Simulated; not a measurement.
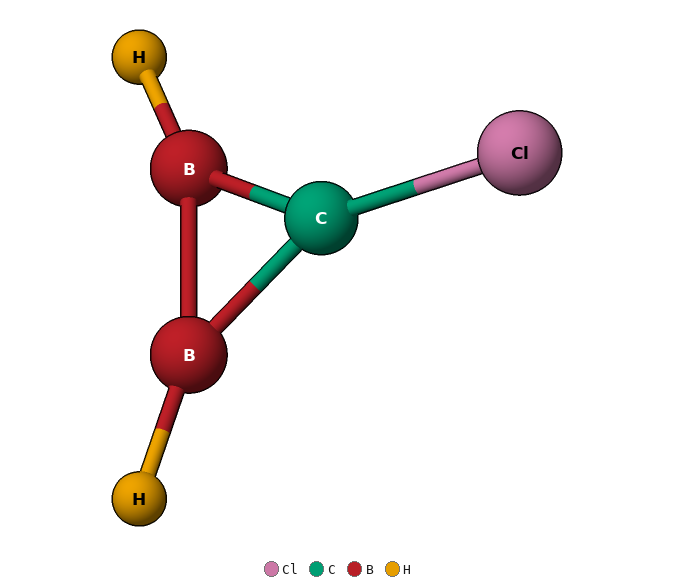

Source: calculation with the program.

A ball-and-stick model of a molecule. Every bond is drawn as one stick, whatever its order.

State: charge −1, singlet.

Give the formula.

Answer. CH₂B₂Cl⁻, 6 atoms: 1 carbon, 2 hydrogen, 2 boron and 1 chlorine.

What is the point group of this geometry?

Answer. C2v.

Count the bonded pairs by element.

Answer. 2 B–H, 2 C–B, 1 C–Cl, 1 B–B. Sticks follow a distance rule.

Timing: the PBE0-D4/def2-TZVPD run behind this (6 atoms in its input) took 26 s of wall time on 2 threads of Arm Neoverse V1. The host was shared, so the time is rough. The program was a development build.
